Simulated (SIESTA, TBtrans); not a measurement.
## Transport through 3 atomic layers of Ge(001) between NiSi2(001) leads (relaxed at zero bias, lead layers held)

Which level of theory is enough for the transmission of 3 atomic layers of Ge(001) between NiSi2(001) leads (relaxed at zero bias, lead layers held)? The current runs along the third cell vector; the first and last atoms are layers of the leads.

Program: SIESTA 5.4.2 and TBtrans 5.4.2. Level of theory: PBE, numerical atomic orbitals (DZP), PseudoDojo norm-conserving files converted to PSML; other levels are named step by step, in the first sound run; inputs show where later runs differ. Results are calculated unless marked as measured.

## (1) Set-up

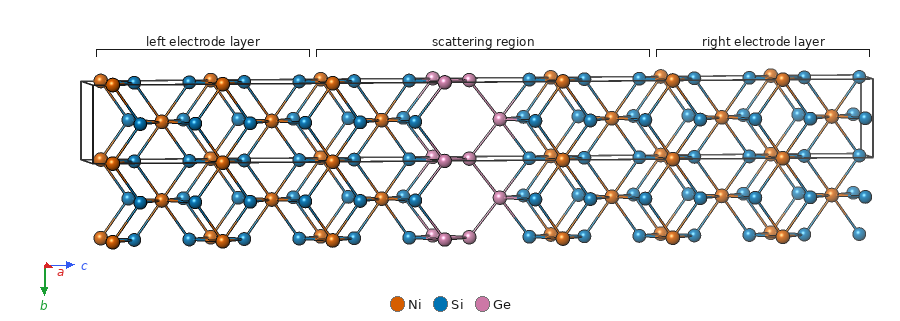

The cell as given, from the side, with the c axis across the page (nickel orange, silicon blue, germanium pink). 1×2×1 cells are drawn. Some periodic images of atoms are drawn too.

The cell holds 41 atoms: 12 Ni, 26 Si and 3 Ge. Cell: a = 3.847 Å, b = 3.847 Å, c = 38.584 Å, α = 90.0°, β = 90.0°, γ = 90.0°. Regions: left electrode layer, 12 atoms (4 Ni and 8 Si); scattering region, 17 atoms (4 Ni, 10 Si and 3 Ge); right electrode layer, 12 atoms (4 Ni and 8 Si). The structure's axis is c.

## (2) Relaxation with the leads held

Contact distances set the coupling to the leads, so they are relaxed before any transport step; the lead layers are held so that they stay copies of the electrode cell.

File RELAX.fdf:

```
SystemLabel RELAX
NumberOfAtoms 41
NumberOfSpecies 3
%block ChemicalSpeciesLabel
  1 28 Ni
  2 14 Si
  3 32 Ge
%endblock ChemicalSpeciesLabel
LatticeConstant 1.0 Ang
%block LatticeVectors
  3.846661 0.000000 0.000000
  0.000000 3.846661 0.000000
  0.000000 0.000000 38.584000
%endblock LatticeVectors
AtomicCoordinatesFormat Ang
%block AtomicCoordinatesAndAtomicSpecies
  0.000000 0.000000 0.680000 1
  1.923330 0.000000 2.040000 2
  0.000000 1.923330 2.040000 2
  1.923330 1.923330 3.400000 1
  1.923330 0.000000 4.760000 2
  0.000000 1.923330 4.760000 2
  0.000000 0.000000 6.120000 1
  1.923330 0.000000 7.480000 2
  0.000000 1.923330 7.480000 2
  1.923330 1.923330 8.840000 1
  1.923330 0.000000 10.200000 2
  0.000000 1.923330 10.200000 2
  0.000000 0.000000 11.560000 1
  1.923330 0.000000 12.920000 2
  0.000000 1.923330 12.920000 2
  1.923330 1.923330 14.280000 1
  1.923330 0.000000 15.640000 2
  0.000000 1.923330 15.640000 2
  0.000000 0.000000 17.100000 3
  1.923330 0.000000 18.612000 3
  1.923330 1.923330 20.124000 3
  1.923330 0.000000 21.584000 2
  0.000000 1.923330 21.584000 2
  0.000000 0.000000 22.944000 1
  1.923330 0.000000 24.304000 2
  0.000000 1.923330 24.304000 2
  1.923330 1.923330 25.664000 1
  1.923330 0.000000 27.024000 2
  0.000000 1.923330 27.024000 2
  0.000000 0.000000 28.384000 1
  1.923330 0.000000 29.744000 2
  0.000000 1.923330 29.744000 2
  1.923330 1.923330 31.104000 1
  1.923330 0.000000 32.464000 2
  0.000000 1.923330 32.464000 2
  0.000000 0.000000 33.824000 1
  1.923330 0.000000 35.184000 2
  0.000000 1.923330 35.184000 2
  1.923330 1.923330 36.544000 1
  1.923330 0.000000 37.904000 2
  0.000000 1.923330 37.904000 2
%endblock AtomicCoordinatesAndAtomicSpecies
XC.Functional GGA
XC.Authors PBE
PAO.BasisSize DZP
PAO.EnergyShift 0.01 Ry
PAO.SplitNorm 0.15
Mesh.Cutoff 200 Ry
ElectronicTemperature 1200 K
Spin non-polarized
MaxSCFIterations 100
SCF.MustConverge false
SCF.DM.Tolerance 0.001
SCF.H.Tolerance 0.01 eV
SCF.Mixer.Method Pulay
SCF.Mixer.Weight 0.1
SCF.Mixer.History 8
WriteMullikenPop 1
%block kgrid.MonkhorstPack
  4 0 0 0.0
  0 4 0 0.0
  0 0 1 0.0
%endblock kgrid.MonkhorstPack
Diag.ParallelOverK true
MD.TypeOfRun Broyden
MD.Steps 14
MD.MaxForceTol 0.1 eV/Ang
MD.MaxDispl 0.15 Ang
Geometry.Must.Converge false
WriteForces true
WriteMDXmol true
%block Geometry.Constraints
  atom [1 -- 12]
  atom [30 -- 41]
%endblock Geometry.Constraints
```

Run with:

```sh
$ OMP_NUM_THREADS=1 mpirun -n 4 siesta RELAX.fdf > relax.out
```

What it wrote:

```text
[set-up: chosen lines alone; mixer, timer, moment and ruler lines and repeats of a warning are left out throughout]
                           *  WELCOME TO SIESTA  *
reinit: Reading from file RELAX.fdf
reinit: System Label: RELAX
Semicore shell(s) with  8 electrons included in the valence for Ni
Semicore shell(s) with 10 electrons included in the valence for Ge
%block PAO.Basis                 # Define Basis set
# WARNING: This information might be incomplete!
Ni                    5                    # Species label, number of l-shells
 n=3   0   1                         # n, l, Nzeta
   2.208
   1.000
 n=4   0   2                         # n, l, Nzeta
   6.167      4.453
   1.000      1.000
 n=3   1   1                         # n, l, Nzeta
   2.442
   1.000
 n=4   1   1                         # n, l, Nzeta
   6.167
   1.000
 n=3   2   2                         # n, l, Nzeta
   3.774      2.322
   1.000      1.000
Si                    2                    # Species label, number of l-shells
 n=3   0   2                         # n, l, Nzeta
   5.392      3.847
   1.000      1.000
 n=3   1   2 P   1                   # n, l, Nzeta, Polarization, NzetaPol
   6.844      4.952
   1.000      1.000
Ge                    4                    # Species label, number of l-shells
 n=4   0   2                         # n, l, Nzeta
   5.264      3.748
   1.000      1.000
 n=4   1   2                         # n, l, Nzeta
   6.996      5.083
   1.000      1.000
 n=3   2   1                         # n, l, Nzeta
   2.782
   1.000
 n=4   2   1                         # n, l, Nzeta
   6.996
   1.000
%endblock PAO.Basis
siesta: System type = bulk
initatomlists: Number of atoms, orbitals, and projectors:     41   620   738
redata: Spin configuration                          = none
redata: Mesh Cutoff                                 =   200.0000 Ry
redata: Max. number of SCF Iter                     =      100
Total number of electrons:   362.000000
siesta: k-grid: Number of k-points = 11
  [ 1 -- 12 ]
  [ 30 -- 41 ]
                        Begin Broyden opt. move =      0
Attempting to read DM from file... Failed...
InitMesh: MESH = 36 x 36 x 360 = 466560
InitMesh: Mesh cutoff (required, used) =   200.000   240.598 Ry
[...]
iscf     Eharris(eV)        E_KS(eV)     FreeEng(eV)     dDmax    Ef(eV) dHmax(eV)
   scf:    1   -63615.633558   -64630.559806   -64630.948017  1.601414 -2.379207 66.373028
   scf:    2   -42230.591302   -57716.712355   -57717.352770  0.922631 -3.763582627.886885
   scf:    3   -64527.033647   -64956.548408   -64957.004180  0.720799 -3.586648 47.605455
   scf:    4   -64968.267349   -65041.015149   -65041.400041  0.205356 -3.515314 21.488121
   scf:    5   -65049.386995   -65058.195996   -65058.599560  0.078573 -3.578396  8.589888
   scf:    6   -65061.575997   -65061.136143   -65061.518785  0.029472 -3.625458  4.706298
   scf:    7   -65060.497684   -65061.124184   -65061.506440  0.014031 -3.644547  5.142264
   scf:    8   -65061.574038   -65061.554619   -65061.935805  0.006185 -3.647137  2.472155
   scf:    9   -65061.907634   -65061.749614   -65062.131043  0.018500 -3.663144  1.134080
   scf:   10   -65062.029649   -65061.895535   -65062.278085  0.024535 -3.674219  0.607586
   scf:   11   -65061.961654   -65061.933048   -65062.316125  0.010931 -3.678119  0.714015
   scf:   12   -65062.011937   -65061.976852   -65062.360842  0.016689 -3.685453  0.284403
[... 150 or more further cycles, with the geometry moves between them ...]
   scf:    5   -65060.631359   -65062.211014   -65062.622107  0.068400 -3.709474  4.477253
   scf:    6   -65062.477268   -65062.570287   -65062.977830  0.013089 -3.704856  2.909217
   scf:    7   -65062.719587   -65062.654762   -65063.062408  0.003164 -3.703506  2.434184
   scf:    8   -65062.783546   -65062.731725   -65063.139080  0.003196 -3.701018  1.298519
   scf:    9   -65062.766816   -65062.762058   -65063.169428  0.002919 -3.698640  0.101563
   scf:   10   -65062.762374   -65062.762305   -65063.169714  0.000455 -3.698590  0.088207
   scf:   11   -65062.762358   -65062.762346   -65063.169771  0.000463 -3.698642  0.076533
   scf:   12   -65062.762418   -65062.762387   -65063.169819  0.000610 -3.698788  0.060246
   scf:   13   -65062.762404   -65062.762399   -65063.169854  0.000798 -3.698922  0.035897
   scf:   14   -65062.762392   -65062.762401   -65063.169869  0.001021 -3.699086  0.009416
   scf:   15   -65062.762433   -65062.762419   -65063.169870  0.000125 -3.699057  0.021076
   scf:   16   -65062.762407   -65062.762415   -65063.169875  0.000618 -3.699157  0.007873
SCF Convergence by DM+H criterion
max |DM_out - DM_in|         :     0.0006181634
max |H_out - H_in|      (eV) :     0.0078732733
SCF cycle converged after 16 iterations
[...]
siesta: E_KS(eV) =           -65062.7624
[...]
Max    0.063908    constrained
[...]
outcoor: Relaxed atomic coordinates (Ang):
[...]
siesta: Final energy (eV):
siesta:  Band Struct. =  -10461.511389
siesta:       Kinetic =   32417.027018
siesta:       Hartree =   27298.491569
siesta:         Edftu =       0.000000
siesta:       Eso     =       0.000000
siesta:    Ext. field =       0.000000
siesta:         Exch. =   -9309.258552
siesta:         Corr. =    -603.457295
siesta:     Bulk bias =       0.000000
siesta:   Exch.-corr. =   -9912.715848
siesta:  Ion-electron =  -87837.610427
siesta:       Ion-ion =  -27027.954726
siesta:       Ekinion =       0.000000
siesta: D3 dispersion =       0.000000
siesta:         Total =  -65062.762415
siesta:         Fermi =      -3.699157
[...]
WARNING: BASIS_ENTHALPY and BASIS_HARRIS_ENTHALPY files are deprecated. They will be removed in future releases.
[...]
Job completed
Job completed
```

The job ended after 42 min (4 MPI ranks of Intel Xeon Platinum 8259CL at 2.50GHz (Skylake/Cascade Lake), shared host; peak memory 1.6 GiB).

Step by step:

```tsv
step	energy less that of the first step (eV)
1	0.0000
2	-0.2049
4	-0.5048
5	-0.5559
7	-0.5775
8	-0.6309
10	-0.7247
11	-0.7603
13	-0.7668
14	-0.7687
```

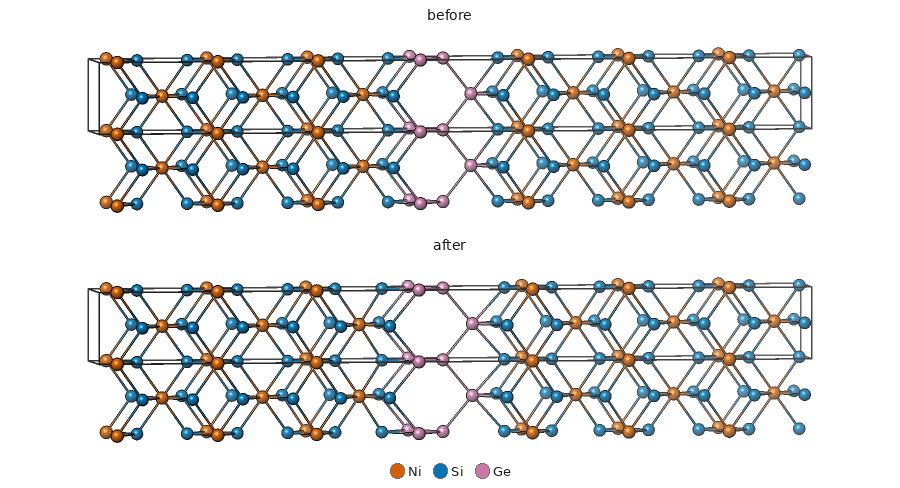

Before and after, at one scale.

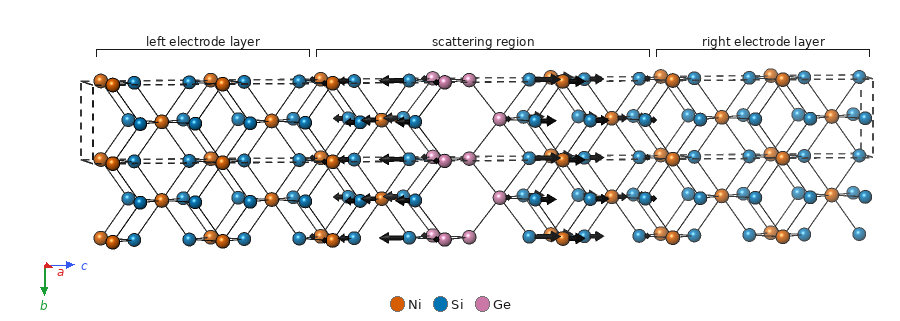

Displacements in the relaxation, exaggerated; the longest in the cell stands for 0.35 Å. 1×2×1 cells are drawn. Some periodic images of atoms are drawn too.

The atoms that moved most (Å):

```tsv
atom	dx	dy	dz	length
Si22	0.000	0.000	0.355	0.355
Si17	0.000	0.000	-0.338	0.338
Ni24	0.000	0.000	0.229	0.229
Si23	0.000	0.000	0.215	0.215
Ni16	0.000	0.000	-0.206	0.206
Si18	0.000	0.000	-0.202	0.202
Si25	0.000	0.000	0.197	0.197
Si26	0.000	0.000	0.184	0.184
```

This step gave:

- free energy: -65063.1699 eV
- Fermi energy: -3.699 eV
- orbitals: 620
- largest force component on a free atom: 0.06391 eV/Å
- geometry steps: 15

The path lists 10 of the run's 15 geometries, picked evenly, with step numbers rebuilt afterwards that can be off by one. From the first geometry to the last the energy changes by -0.774 eV.

## (3) The electrode

This step: PBE, numerical atomic orbitals (DZP), PseudoDojo norm-conserving files converted to PSML; periodic bulk run (SIESTA 5.4.2).

System of this step: principal layer of the lead. The cell holds 12 atoms: 4 Ni and 8 Si. Cell: a = 3.847 Å, b = 3.847 Å, c = 10.880 Å, α = 90.0°, β = 90.0°, γ = 90.0°. The structure's axis is c.

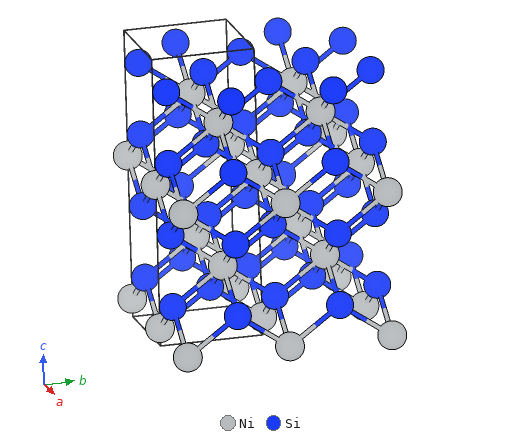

The cell of this step (nickel light grey, silicon blue). 2×2×1 cells are drawn. Some periodic images of atoms are drawn too.

First the electrode alone: a periodic run of one principal layer, saved for the self-energies. Its Fermi level is the reference for all that follows.

File ELEC.fdf:

```
SystemLabel ELEC
NumberOfAtoms 12
NumberOfSpecies 3
%block ChemicalSpeciesLabel
  1 28 Ni
  2 14 Si
  3 32 Ge
%endblock ChemicalSpeciesLabel
LatticeConstant 1.0 Ang
%block LatticeVectors
  3.846661 0.000000 0.000000
  0.000000 3.846661 0.000000
  0.000000 0.000000 10.880000
%endblock LatticeVectors
AtomicCoordinatesFormat Ang
%block AtomicCoordinatesAndAtomicSpecies
  0.000000 0.000000 0.680000 1
  1.923330 0.000000 2.040000 2
  0.000000 1.923330 2.040000 2
  1.923330 1.923330 3.400000 1
  1.923330 0.000000 4.760000 2
  0.000000 1.923330 4.760000 2
  0.000000 0.000000 6.120000 1
  1.923330 0.000000 7.480000 2
  0.000000 1.923330 7.480000 2
  1.923330 1.923330 8.840000 1
  1.923330 0.000000 10.200000 2
  0.000000 1.923330 10.200000 2
%endblock AtomicCoordinatesAndAtomicSpecies
XC.Functional GGA
XC.Authors PBE
PAO.BasisSize DZP
PAO.EnergyShift 0.01 Ry
PAO.SplitNorm 0.15
Mesh.Cutoff 300 Ry
ElectronicTemperature 300 K
Spin non-polarized
MaxSCFIterations 200
SCF.MustConverge true
SCF.DM.Tolerance 0.0001
SCF.H.Tolerance 0.001 eV
SCF.Mixer.Method Pulay
SCF.Mixer.Weight 0.05
SCF.Mixer.History 10
WriteMullikenPop 1
%block kgrid.MonkhorstPack
  8 0 0 0.0
  0 8 0 0.0
  0 0 10 0.0
%endblock kgrid.MonkhorstPack
Diag.ParallelOverK true
TS.HS.Save true
TS.DE.Save true
```

Run with:

```sh
$ OMP_NUM_THREADS=1 mpirun -n 4 siesta ELEC.fdf > periodic.lead.out
```

What it wrote:

```text
[set-up: chosen lines alone; mixer, timer, moment and ruler lines and repeats of a warning are left out throughout]
                           *  WELCOME TO SIESTA  *
reinit: Reading from file ELEC.fdf
reinit: System Label: ELEC
Semicore shell(s) with  8 electrons included in the valence for Ni
Semicore shell(s) with 10 electrons included in the valence for Ge
%block PAO.Basis                 # Define Basis set
# WARNING: This information might be incomplete!
Ni                    5                    # Species label, number of l-shells
 n=3   0   1                         # n, l, Nzeta
   2.208
   1.000
 n=4   0   2                         # n, l, Nzeta
   6.167      4.453
   1.000      1.000
 n=3   1   1                         # n, l, Nzeta
   2.442
   1.000
 n=4   1   1                         # n, l, Nzeta
   6.167
   1.000
 n=3   2   2                         # n, l, Nzeta
   3.774      2.322
   1.000      1.000
Si                    2                    # Species label, number of l-shells
 n=3   0   2                         # n, l, Nzeta
   5.392      3.847
   1.000      1.000
 n=3   1   2 P   1                   # n, l, Nzeta, Polarization, NzetaPol
   6.844      4.952
   1.000      1.000
Ge                    4                    # Species label, number of l-shells
 n=4   0   2                         # n, l, Nzeta
   5.264      3.748
   1.000      1.000
 n=4   1   2                         # n, l, Nzeta
   6.996      5.083
   1.000      1.000
 n=3   2   1                         # n, l, Nzeta
   2.782
   1.000
 n=4   2   1                         # n, l, Nzeta
   6.996
   1.000
%endblock PAO.Basis
siesta: System type = bulk
initatomlists: Number of atoms, orbitals, and projectors:     12   180   216
redata: Spin configuration                          = none
redata: Mesh Cutoff                                 =   300.0000 Ry
redata: Max. number of SCF Iter                     =      200
Total number of electrons:   104.000000
siesta: k-grid: Number of k-points = 360
Attempting to read DM from file... Failed...
InitMesh: MESH = 48 x 48 x 120 = 276480
InitMesh: Mesh cutoff (required, used) =   300.000   336.207 Ry
[...]
iscf     Eharris(eV)        E_KS(eV)     FreeEng(eV)     dDmax    Ef(eV) dHmax(eV)
   scf:    1   -18776.787967   -19062.404572   -19062.408568  1.594863 -2.193035 38.087228
   scf:    2   -19206.601953   -19144.824819   -19144.829995  0.200160 -2.546820 21.699972
   scf:    3   -19192.461925   -19181.988329   -19181.996581  0.188252 -3.580093  2.676220
   scf:    4   -19171.288802   -19179.155459   -19179.161690  0.094668 -3.903076  6.006114
   scf:    5   -19183.949341   -19182.151208   -19182.159273  0.053132 -3.775072  2.206729
   scf:    6   -19182.111906   -19182.498151   -19182.507040  0.020708 -3.658124  0.939340
   scf:    7   -19181.458548   -19182.270516   -19182.278720  0.018100 -3.761577  1.890360
   scf:    8   -19182.614906   -19182.573934   -19182.582478  0.012576 -3.691034  0.006246
   scf:    9   -19182.572880   -19182.573544   -19182.582098  0.000415 -3.688796  0.067384
   scf:   10   -19182.573806   -19182.573922   -19182.582462  0.000556 -3.691897  0.014924
mix: Pulay -- inversion failed, > SVD [rank/size] 5 / 9
   scf:   11   -19182.573931   -19182.573937   -19182.582481  0.000114 -3.691268  0.002354
   scf:   12   -19182.573934   -19182.573937   -19182.582480  0.000043 -3.691519  0.004397
   scf:   13   -19182.573937   -19182.573938   -19182.582482  0.000032 -3.691347  0.000282
SCF Convergence by DM+H criterion
max |DM_out - DM_in|         :     0.0000316320
max |H_out - H_in|      (eV) :     0.0002824409
SCF cycle converged after 13 iterations
[...]
siesta: E_KS(eV) =           -19182.5739
[...]
Max    0.000005    constrained
[...]
siesta: Final energy (eV):
siesta:  Band Struct. =   -3128.736286
siesta:       Kinetic =    8946.082734
siesta:       Hartree =    7854.709901
siesta:         Edftu =       0.000000
siesta:       Eso     =       0.000000
siesta:    Ext. field =       0.000000
siesta:         Exch. =   -2513.756428
siesta:         Corr. =    -165.697235
siesta:     Bulk bias =       0.000000
siesta:   Exch.-corr. =   -2679.453663
siesta:  Ion-electron =  -25000.911903
siesta:       Ion-ion =   -8303.001007
siesta:       Ekinion =       0.000000
siesta: D3 dispersion =       0.000000
siesta:         Total =  -19182.573938
siesta:         Fermi =      -3.691347
[...]
WARNING: BASIS_ENTHALPY and BASIS_HARRIS_ENTHALPY files are deprecated. They will be removed in future releases.
[...]
Mulliken Atomic Populations:
Atom #   charge [q] valence [e]  Species
     1     0.340405   17.659595  Ni
     2    -0.170202    4.170202  Si
     3    -0.170202    4.170202  Si
     4     0.340405   17.659595  Ni
     5    -0.170202    4.170202  Si
     6    -0.170202    4.170202  Si
     7     0.340405   17.659595  Ni
     8    -0.170202    4.170202  Si
     9    -0.170202    4.170202  Si
    10     0.340405   17.659595  Ni
    11    -0.170202    4.170202  Si
    12    -0.170202    4.170202  Si
--------------------
 Total    -0.000000
[...]
Job completed
Job completed
```

Run time: 1.7 min. Hardware: 4 MPI ranks; peak memory 1 GiB.

This step gave:

```yaml
free_energy: -19182.5825 eV
fermi_energy: -3.691 eV
orbitals: 180
largest_coupling_past_the_next_principal_layer: 0 eV
```

SIESTA lists orbital radii in bohr. The longest on the lead's atoms, 6.84 bohr, is 3.62 Å, so two such orbitals overlap up to 7.24 Å; the nearest atoms of layers two apart are 12.39 Å apart. The projectors of the pseudopotentials let the Hamiltonian reach a little farther than the overlap.

A principal layer may touch only the next one. The stored Hamiltonian has no element past the next layer.

(Part 1 of 3 ends here.)

[Logs are printed without paths, hosts, clocks, repeated set-up lines and the standing remarks that a program may print on its own settings, such as how far it seeks lower states.]

[Hosts, paths, dates, database ids (printed as entryN), source tags and the programs' standing remarks are cut or masked in the printed files.]

[The hand estimate by Mott's formula is printed only where it lies within 25 % of the full integral.]
